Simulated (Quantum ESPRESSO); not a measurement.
# Rh(111) under a row of overlayers, part 4 of 9

Wanted: work-function changes of Rh(111) along a row of adsorbates.

Quantum ESPRESSO 7.5; plane-wave DFT, PBE, GBRV ultrasoft pseudopotentials.

So far. Step 4 (Ground state, clean face): Inside the slab this potential holds the local part of the pseudopotentials, which can be repulsive at the nuclei; only its value in the vacuum has a meaning of its own. Step 5 (Projected density of states, clean face): The atomic orbitals miss 0.1 % of the occupied states; for empty states the projections can miss much more.

### 6. Relaxation with pw.x, C overlayer

System of this step: Rh(111), 5 layers, one monolayer of C on fcc sites. The cell holds 6 atoms: 5 Rh and 1 C. Its edges and angles: a = 2.687 Å, b = 2.687 Å, c = 27.776 Å, α = 90.0°, β = 90.0°, γ = 60.0°. It derives from Rh. Vacuum lies along c.

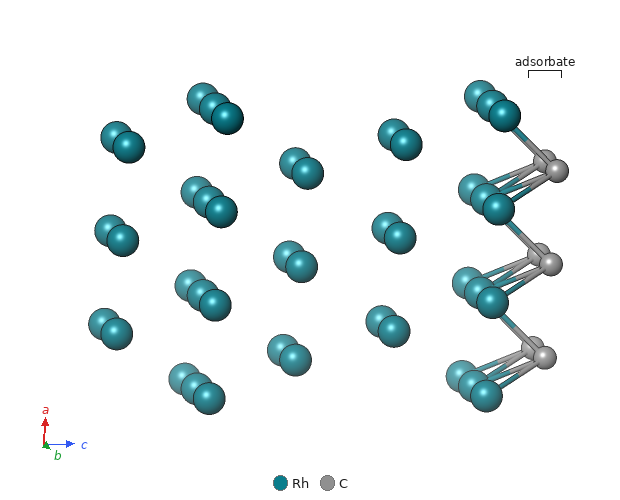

The cell of this step (rhodium blue, carbon grey). Bonds to atoms that aren't drawn are left out. 3×2×1 cells are drawn. Some periodic images of atoms are drawn too.

C.relax.in

```
&control
  prefix = 'C.relax'
  outdir = './out'
  pseudo_dir = './pseudo'
  nstep = 40
  forc_conv_thr = 0.001
  calculation = 'relax'
/
&system
  ibrav = 0
  nat = 6
  ntyp = 2
  ecutwfc = 40
  ecutrho = 200
  occupations = 'smearing'
  smearing = 'mv'
  degauss = 0.02
/
&electrons
  conv_thr = 1e-07
  mixing_beta = 0.4
  electron_maxstep = 120
  mixing_mode = 'local-TF'
/
&ions
/
ATOMIC_SPECIES
  Rh  102.9055  rh_pbe_v1.4.uspp.F.UPF
  C   12.0110  c_pbe_v1.2.uspp.F.UPF
CELL_PARAMETERS angstrom
  2.68700576850888 0.00000000000000 0.00000000000000
  1.34350288425444 2.32701525564402 0.00000000000000
  0.00000000000000 0.00000000000000 27.77572409168231
ATOMIC_POSITIONS crystal
  Rh  0.666666666700 0.666666666700 0.298822092724 0 0 0
  Rh  0.000000000000 0.000000000000 0.377809449298 0 0 0
  Rh  0.333333333300 0.333333333300 0.456796805871 0 0 0
  Rh  0.666666666700 0.666666666700 0.535784162445
  Rh  0.000000000000 0.000000000000 0.614771519019
  C   0.333333333333 0.333333333333 0.669912429159
K_POINTS automatic
  12 12 1 0 0 0
```

Command:

```sh
$ OMP_NUM_THREADS=1 mpirun -n 4 pw.x -nk 4 -in C.relax.in > C.relax.out
```

The log of the run:

```text
[banner, memory and clock lines left out]
Program PWSCF v.7.5 starts
[...]
Message from routine setup:
[...]
number of electrons       =        79.00
     number of Kohn-Sham states=           48
     kinetic-energy cutoff     =      40.0000  Ry
     charge density cutoff     =     200.0000  Ry
[...]
number of k points=    19  Marzari-Vanderbilt smearing, width (Ry)=  0.0200
[...]
Dense  grid:    56109 G-vectors     FFT dimensions: (  24,  24, 240)
[...]
negative rho (up, down):  3.024E-01 0.000E+00
     Starting wfcs are   64 randomized atomic wfcs
[...]
negative rho (up, down):  3.106E-01 0.000E+00
[...]
estimated scf accuracy    <     250.78409556 Ry
[...]
negative rho (up, down):  3.220E-01 0.000E+00
[...]
estimated scf accuracy    <      38.44422483 Ry
[...]
negative rho (up, down):  3.237E-01 0.000E+00
[...]
estimated scf accuracy    <       9.67525658 Ry
[...]
negative rho (up, down):  3.296E-01 0.000E+00
[...]
estimated scf accuracy    <       1.09854502 Ry
[...]
negative rho (up, down):  3.324E-01 0.000E+00
[...]
estimated scf accuracy    <       0.92916263 Ry
[...]
negative rho (up, down):  3.320E-01 0.000E+00
[...]
estimated scf accuracy    <       0.12755977 Ry
[...]
negative rho (up, down):  3.316E-01 0.000E+00
[...]
estimated scf accuracy    <       0.03592773 Ry
[...]
negative rho (up, down):  3.268E-01 0.000E+00
[...]
estimated scf accuracy    <       0.02002768 Ry
[...]
negative rho (up, down):  3.182E-01 0.000E+00
[...]
estimated scf accuracy    <       0.00727452 Ry
[...]
negative rho (up, down):  3.122E-01 0.000E+00
[...]
estimated scf accuracy    <       0.00595806 Ry
[...]
negative rho (up, down):  3.097E-01 0.000E+00
[...]
estimated scf accuracy    <       0.00130386 Ry
[...]
negative rho (up, down):  3.106E-01 0.000E+00
[...]
estimated scf accuracy    <       0.00255108 Ry
[...]
negative rho (up, down):  3.104E-01 0.000E+00
[...]
estimated scf accuracy    <       0.00043176 Ry
[...]
negative rho (up, down):  3.107E-01 0.000E+00
[...]
estimated scf accuracy    <       0.00030546 Ry
[...]
negative rho (up, down):  3.103E-01 0.000E+00
[...]
estimated scf accuracy    <       0.00034644 Ry
[...]
negative rho (up, down):  3.105E-01 0.000E+00
[...]
estimated scf accuracy    <       0.00029307 Ry
[...]
negative rho (up, down):  3.112E-01 0.000E+00
[...]
estimated scf accuracy    <       0.00011275 Ry
[...]
negative rho (up, down):  3.106E-01 0.000E+00
[...]
estimated scf accuracy    <       0.00006551 Ry
[...]
negative rho (up, down):  3.101E-01 0.000E+00
[...]
estimated scf accuracy    <       0.00003639 Ry
[...]
negative rho (up, down):  3.099E-01 0.000E+00
[...]
estimated scf accuracy    <       0.00001543 Ry
[...]
negative rho (up, down):  3.102E-01 0.000E+00
[...]
estimated scf accuracy    <       0.00000540 Ry
[...]
negative rho (up, down):  3.099E-01 0.000E+00
[...]
estimated scf accuracy    <       0.00000331 Ry
[...]
negative rho (up, down):  3.099E-01 0.000E+00
[...]
estimated scf accuracy    <       0.00000034 Ry
[...]
negative rho (up, down):  3.098E-01 0.000E+00
[...]
estimated scf accuracy    <       0.00000024 Ry
[...]
negative rho (up, down):  3.098E-01 0.000E+00
[...]
the Fermi energy is     5.4578 ev
!    total energy              =    -867.16421418 Ry
     estimated scf accuracy    <       0.00000002 Ry
     smearing contrib. (-TS)   =       0.00011273 Ry
     internal energy E=F+TS    =    -867.16432691 Ry
[...]
one-electron contribution =  -10702.22479216 Ry
     hartree contribution      =    5377.46390271 Ry
     xc contribution           =    -152.98988005 Ry
     ewald contribution        =    4610.58644260 Ry
     convergence has been achieved in  25 iterations
     negative rho (up, down):  3.098E-01 0.000E+00
[...]
Total force =     0.158727     Total SCF correction =     0.000316
[...]
negative rho (up, down):  3.074E-01 0.000E+00
[...]
negative rho (up, down):  3.083E-01 0.000E+00
[...]
estimated scf accuracy    <       0.65523950 Ry
[...]
negative rho (up, down):  3.083E-01 0.000E+00
[...]
estimated scf accuracy    <       0.27186200 Ry
[...]
negative rho (up, down):  3.084E-01 0.000E+00
[...]
estimated scf accuracy    <       0.03810734 Ry
[...]
negative rho (up, down):  3.085E-01 0.000E+00
[...]
estimated scf accuracy    <       0.00604292 Ry
[...]
negative rho (up, down):  3.087E-01 0.000E+00
[...]
estimated scf accuracy    <       0.00337237 Ry
[...]
negative rho (up, down):  3.086E-01 0.000E+00
[...]
estimated scf accuracy    <       0.00015965 Ry
[...]
negative rho (up, down):  3.085E-01 0.000E+00
[...]
estimated scf accuracy    <       0.00004489 Ry
[...]
negative rho (up, down):  3.083E-01 0.000E+00
[...]
estimated scf accuracy    <       0.00002045 Ry
[...]
negative rho (up, down):  3.080E-01 0.000E+00
[...]
estimated scf accuracy    <       0.00000641 Ry
[...]
negative rho (up, down):  3.078E-01 0.000E+00
[...]
estimated scf accuracy    <       0.00000602 Ry
[...]
negative rho (up, down):  3.076E-01 0.000E+00
[...]
estimated scf accuracy    <       0.00000250 Ry
[...]
negative rho (up, down):  3.076E-01 0.000E+00
[...]
estimated scf accuracy    <       0.00000022 Ry
[...]
negative rho (up, down):  3.075E-01 0.000E+00
[...]
the Fermi energy is     5.5166 ev
!    total energy              =    -867.18548718 Ry
     estimated scf accuracy    <       0.00000007 Ry
     smearing contrib. (-TS)   =      -0.00043241 Ry
     internal energy E=F+TS    =    -867.18505476 Ry
[...]
one-electron contribution =  -10656.54379181 Ry
     hartree contribution      =    5354.73199394 Ry
     xc contribution           =    -153.04086779 Ry
     ewald contribution        =    4587.66761090 Ry
     convergence has been achieved in  13 iterations
     negative rho (up, down):  3.075E-01 0.000E+00
[...]
Total force =     0.109877     Total SCF correction =     0.000821
[...]
negative rho (up, down):  3.068E-01 0.000E+00
[...]
negative rho (up, down):  3.079E-01 0.000E+00
[...]
estimated scf accuracy    <       0.84747214 Ry
[...]
negative rho (up, down):  3.077E-01 0.000E+00
[...]
estimated scf accuracy    <       0.20284093 Ry
[...]
negative rho (up, down):  3.076E-01 0.000E+00
[...]
ewald contribution        =    4561.29882579 Ry
     convergence has been achieved in  13 iterations
     negative rho (up, down):  3.070E-01 0.000E+00
[...]
Total force =     0.054754     Total SCF correction =     0.000815
[...]
negative rho (up, down):  3.080E-01 0.000E+00
[...]
negative rho (up, down):  3.092E-01 0.000E+00
[...]
estimated scf accuracy    <       0.88982997 Ry
[...]
negative rho (up, down):  3.092E-01 0.000E+00
[...]
estimated scf accuracy    <       0.13356665 Ry
[...]
negative rho (up, down):  3.092E-01 0.000E+00
[...]
estimated scf accuracy    <       0.08161339 Ry
[...]
negative rho (up, down):  3.093E-01 0.000E+00
[...]
estimated scf accuracy    <       0.00568164 Ry
[...]
negative rho (up, down):  3.093E-01 0.000E+00
[...]
estimated scf accuracy    <       0.00105699 Ry
[...]
negative rho (up, down):  3.092E-01 0.000E+00
[...]
estimated scf accuracy    <       0.00020279 Ry
[...]
negative rho (up, down):  3.092E-01 0.000E+00
[...]
estimated scf accuracy    <       0.00008019 Ry
[...]
negative rho (up, down):  3.091E-01 0.000E+00
[...]
estimated scf accuracy    <       0.00001744 Ry
[...]
negative rho (up, down):  3.091E-01 0.000E+00
[...]
estimated scf accuracy    <       0.00000667 Ry
[...]
negative rho (up, down):  3.089E-01 0.000E+00
[...]
estimated scf accuracy    <       0.00000174 Ry
[...]
negative rho (up, down):  3.089E-01 0.000E+00
[...]
estimated scf accuracy    <       0.00000108 Ry
[...]
negative rho (up, down):  3.088E-01 0.000E+00
[...]
estimated scf accuracy    <       0.00000088 Ry
[...]
negative rho (up, down):  3.088E-01 0.000E+00
[...]
estimated scf accuracy    <       0.00000008 Ry
[...]
negative rho (up, down):  3.088E-01 0.000E+00
[...]
the Fermi energy is     5.8304 ev
!    total energy              =    -867.20392171 Ry
     estimated scf accuracy    <       0.00000003 Ry
     smearing contrib. (-TS)   =      -0.00109840 Ry
     internal energy E=F+TS    =    -867.20282331 Ry
[...]
one-electron contribution =  -10549.73055876 Ry
     hartree contribution      =    5301.94715289 Ry
     xc contribution           =    -153.21432069 Ry
     ewald contribution        =    4533.79490325 Ry
     convergence has been achieved in  14 iterations
     negative rho (up, down):  3.088E-01 0.000E+00
[...]
Total force =     0.017633     Total SCF correction =     0.000754
[...]
negative rho (up, down):  3.093E-01 0.000E+00
[...]
negative rho (up, down):  3.093E-01 0.000E+00
[...]
estimated scf accuracy    <       0.02789034 Ry
[...]
negative rho (up, down):  3.092E-01 0.000E+00
[...]
estimated scf accuracy    <       0.01787260 Ry
[...]
negative rho (up, down):  3.092E-01 0.000E+00
[...]
estimated scf accuracy    <       0.00141354 Ry
[...]
negative rho (up, down):  3.092E-01 0.000E+00
[...]
estimated scf accuracy    <       0.00074262 Ry
[...]
negative rho (up, down):  3.092E-01 0.000E+00
[...]
estimated scf accuracy    <       0.00016585 Ry
[...]
negative rho (up, down):  3.092E-01 0.000E+00
[...]
estimated scf accuracy    <       0.00000345 Ry
[...]
negative rho (up, down):  3.092E-01 0.000E+00
[...]
estimated scf accuracy    <       0.00000184 Ry
[...]
negative rho (up, down):  3.092E-01 0.000E+00
[...]
estimated scf accuracy    <       0.00000017 Ry
[...]
negative rho (up, down):  3.092E-01 0.000E+00
[...]
estimated scf accuracy    <       0.00000010 Ry
[...]
negative rho (up, down):  3.092E-01 0.000E+00
[...]
estimated scf accuracy    <       0.00000009 Ry
[...]
negative rho (up, down):  3.092E-01 0.000E+00
[...]
estimated scf accuracy    <       0.00000004 Ry
[...]
negative rho (up, down):  3.092E-01 0.000E+00
[...]
the Fermi energy is     5.8035 ev
!    total energy              =    -867.20419998 Ry
     estimated scf accuracy    <          3.6E-09 Ry
     smearing contrib. (-TS)   =      -0.00110661 Ry
     internal energy E=F+TS    =    -867.20309337 Ry
[...]
one-electron contribution =  -10555.30405056 Ry
     hartree contribution      =    5304.69310271 Ry
     xc contribution           =    -153.19716001 Ry
     ewald contribution        =    4536.60501450 Ry
     convergence has been achieved in  12 iterations
     negative rho (up, down):  3.092E-01 0.000E+00
[...]
Total force =     0.009145     Total SCF correction =     0.000241
[...]
negative rho (up, down):  3.096E-01 0.000E+00
[...]
negative rho (up, down):  3.097E-01 0.000E+00
[...]
estimated scf accuracy    <       0.02986793 Ry
[...]
negative rho (up, down):  3.097E-01 0.000E+00
[...]
estimated scf accuracy    <       0.00405963 Ry
[...]
negative rho (up, down):  3.097E-01 0.000E+00
[...]
estimated scf accuracy    <       0.00234768 Ry
[...]
negative rho (up, down):  3.097E-01 0.000E+00
[...]
estimated scf accuracy    <       0.00038868 Ry
[...]
negative rho (up, down):  3.097E-01 0.000E+00
[...]
estimated scf accuracy    <       0.00009548 Ry
[...]
negative rho (up, down):  3.097E-01 0.000E+00
[...]
estimated scf accuracy    <       0.00000563 Ry
[...]
negative rho (up, down):  3.097E-01 0.000E+00
[...]
estimated scf accuracy    <       0.00000070 Ry
[...]
negative rho (up, down):  3.097E-01 0.000E+00
[...]
estimated scf accuracy    <       0.00000032 Ry
[...]
negative rho (up, down):  3.097E-01 0.000E+00
[...]
estimated scf accuracy    <       0.00000010 Ry
[...]
negative rho (up, down):  3.097E-01 0.000E+00
[...]
estimated scf accuracy    <       0.00000002 Ry
[...]
negative rho (up, down):  3.097E-01 0.000E+00
[...]
estimated scf accuracy    <       0.00000002 Ry
[...]
negative rho (up, down)
[...]
the Fermi energy is     5.8109 ev
!    total energy              =    -867.20441228 Ry
     estimated scf accuracy    <          7.9E-10 Ry
     smearing contrib. (-TS)   =      -0.00106144 Ry
     internal energy E=F+TS    =    -867.20335084 Ry
[...]
one-electron contribution =  -10532.40295753 Ry
     hartree contribution      =    5293.27290933 Ry
     xc contribution           =    -153.19617483 Ry
     ewald contribution        =    4525.12287219 Ry
     convergence has been achieved in  13 iterations
     negative rho (up, down):  3.097E-01 0.000E+00
[...]
Total force =     0.003297     Total SCF correction =     0.000080
[...]
negative rho (up, down):  3.098E-01 0.000E+00
[...]
negative rho (up, down):  3.098E-01 0.000E+00
[...]
estimated scf accuracy    <       0.00439030 Ry
[...]
negative rho (up, down):  3.098E-01 0.000E+00
[...]
estimated scf accuracy    <       0.00002887 Ry
[...]
negative rho (up, down):  3.098E-01 0.000E+00
[...]
estimated scf accuracy    <       0.00004720 Ry
[...]
negative rho (up, down):  3.098E-01 0.000E+00
[...]
estimated scf accuracy    <       0.00002590 Ry
[...]
negative rho (up, down):  3.098E-01 0.000E+00
[...]
estimated scf accuracy    <       0.00000376 Ry
[...]
negative rho (up, down):  3.098E-01 0.000E+00
[...]
estimated scf accuracy    <       0.00000149 Ry
[...]
negative rho (up, down):  3.098E-01 0.000E+00
[...]
estimated scf accuracy    <       0.00000023 Ry
[...]
negative rho (up, down):  3.098E-01 0.000E+00
[...]
estimated scf accuracy    <       0.00000010 Ry
[...]
negative rho (up, down):  3.098E-01 0.000E+00
[...]
estimated scf accuracy    <       0.00000005 Ry
[...]
negative rho (up, down):  3.098E-01 0.000E+00
[...]
estimated scf accuracy    <       0.00000005 Ry
[...]
negative rho (up, down):  3.098E-01 0.000E+00
[...]
estimated scf accuracy    <       0.00000001 Ry
[...]
negative rho (up, down):  3.098E-01 0.000E+00
[...]
estimated scf accuracy    <          2.3E-09 Ry
[...]
negative rho (up, down):  3.098E-01 0.000E+00
[...]
```

Elapsed: 10 min, on 4 MPI ranks of Arm Neoverse V1, shared host; peak memory 0.66 GiB; 41 min of CPU time.

Step by step:

| step | energy less that of the first step (eV) | largest force (eV/Å) |
| --- | --- | --- |
| 1 | 0.0000 | 3.3541 |
| 2 | -0.2894 | 2.3014 |
| 3 | -0.4867 | 1.1233 |
| 4 | -0.5402 | 0.3548 |
| 5 | -0.5440 | 0.2320 |
| 6 | -0.5453 | 0.1438 |
| 7 | -0.5463 | 0.0728 |
| 8 | -0.5468 | 0.0605 |
| 9 | -0.5469 | 0.0687 |
| 10 | -0.5471 | 0.0705 |
| 11 | -0.5475 | 0.0675 |
| 12 | -0.5479 | 0.0578 |
| 13 | -0.5483 | 0.0377 |
| 14 | -0.5485 | 0.0105 |

The atoms that moved most (Å):

| atom | dx | dy | dz | length |
| --- | --- | --- | --- | --- |
| Rh5 | 0.000 | 0.000 | 0.245 | 0.245 |
| C6 | 0.000 | 0.000 | -0.102 | 0.102 |

The relaxation lowers the energy by 91 meV an atom. On the free atoms the largest force ends at 0.011 eV/Å.

Read from the output:

* free energy: -11798.9186 eV
* Fermi energy: 5.804 eV

(Continued in part 5 of 9.)

[Logs are printed without paths, hosts, clocks, repeated set-up lines and the standing remarks that a program may print on its own settings, such as how far it seeks lower states.]

[Hosts, paths, dates, database ids (printed as entryN), source tags and the programs' standing remarks are cut or masked in the printed files.]

[Maps of the electrostatic potential energy from the unnamed code leave out the sawtooth potential of an applied field or a dipole correction, so their vacuum need not be flat; planar profiles and work functions include it.]
